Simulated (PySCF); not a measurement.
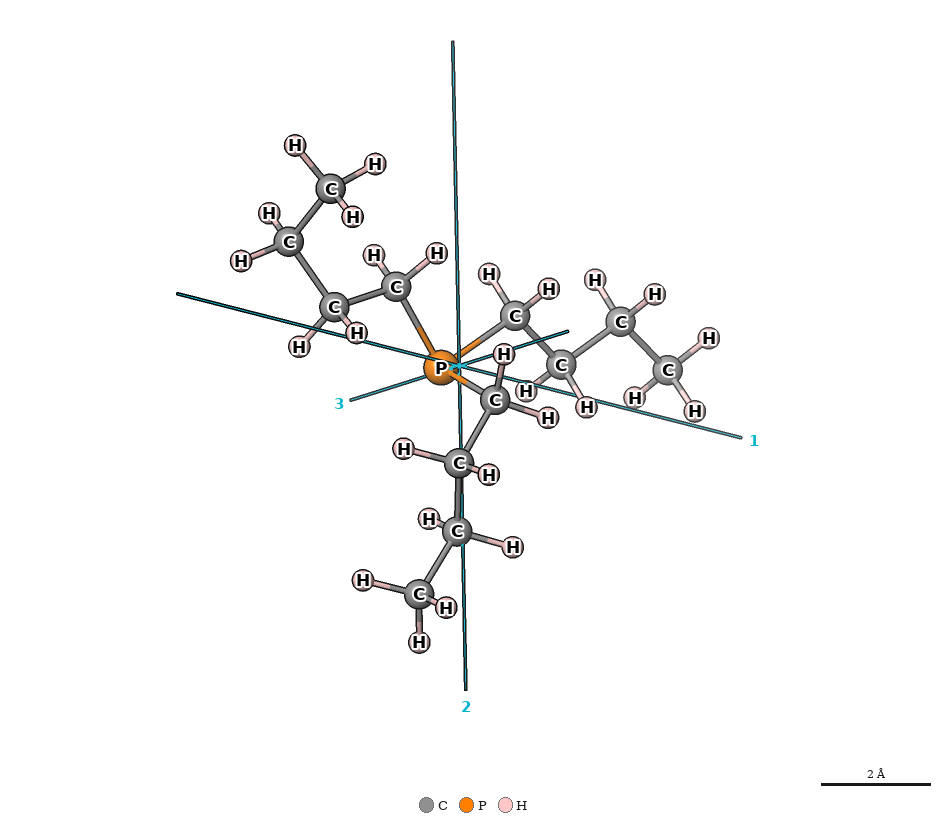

The three principal axes of inertia are drawn and numbered. Distant atoms are faded towards the background colour. The geometry was computed by an optimisation with GFN2-xTB. No frequency run is at hand to confirm it as a minimum. Masses are those of the most abundant isotopes; constants are for the rigid equilibrium geometry.

Which line is the a axis (least moment of inertia), which b and which c?

Answer. a is line 1, b is line 2, c is line 3; the moments are 863, 1477, 2187 u Å².

Classify the rotor and give the rotational constants (MHz).

Answer. An asymmetric top (C1): A = 585, B = 342, C = 231 MHz. Ray's parameter κ is −0.37, nearer the prolate limit.

Cost: the KT3/pcSseg-1 NMR shielding run behind this (40 atoms in its input) needed 25 s (wall time) on one thread of Arm Neoverse V2, with a peak memory of 0.6 GiB. The host was shared, so the time is rough.
